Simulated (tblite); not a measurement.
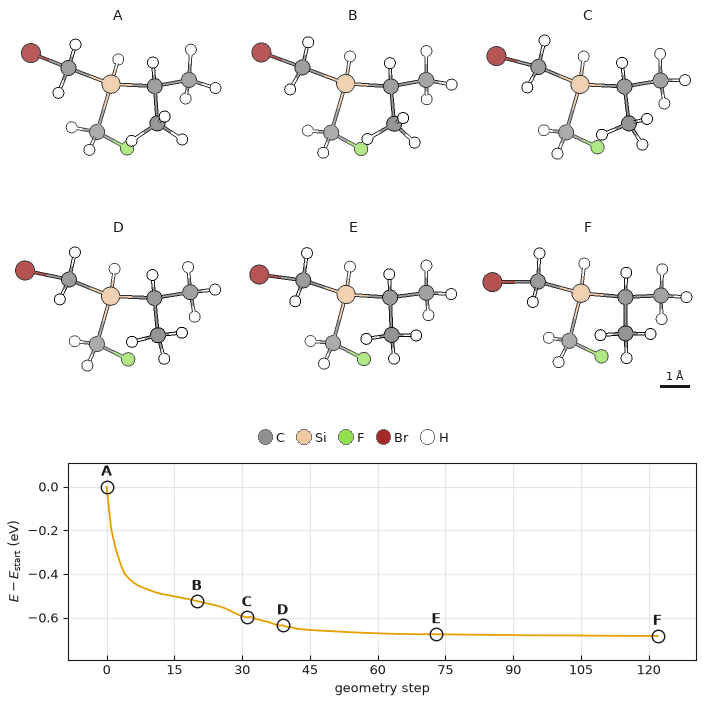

Frames of a relaxation of C5H12BrFSi, marked on the history of the run. The picture is a ball-and-stick view, seen at a tilt.

Method: GFN2-xTB geometry optimisation, gas phase (tblite 0.8.0). 

### Describe the path.

The energy falls by 0.684 eV in 122 geometry steps. The largest move after the best rigid fit is that of an H atom, 1.03 Å. Largest moves by element: H 1.03 Å, Br 0.74 Å, C 0.26 Å, F 0.25 Å, Si 0.11 Å. Some distances before and after: C–Si 1.871 → 1.925 Å, C–Si 1.860 → 1.911 Å, C–H 1.130 → 1.096 Å, C–Si 1.884 → 1.914 Å. Among the angles between lasting bonds that change: F–C–H 113.8° → 106.3°, Si–C–H 106.8° → 114.2°, Si–C–H 106.3° → 112.5°. Among other motions, groups turn about C–C by about 45°, C–Si by about 20°. From step 0 to 20: an H atom moves most (0.23 Å), energy −0.524 eV. From step 20 to 31: an H atom moves most (0.35 Å), energy −0.075 eV. From step 31 to 39: an H atom moves most (0.30 Å), energy −0.037 eV. From step 39 to 73: an H atom moves most (0.18 Å), energy −0.041 eV. From step 73 to 122: the Br atom moves most (0.29 Å), energy −0.008 eV.

Cost: the GFN2-xTB geometry optimisation behind this (20 atoms in its input) took 1.2 s of wall time on one thread of Arm Neoverse V1, with a peak memory of 0.18 GiB. The host was shared with other jobs, which can slow a run.
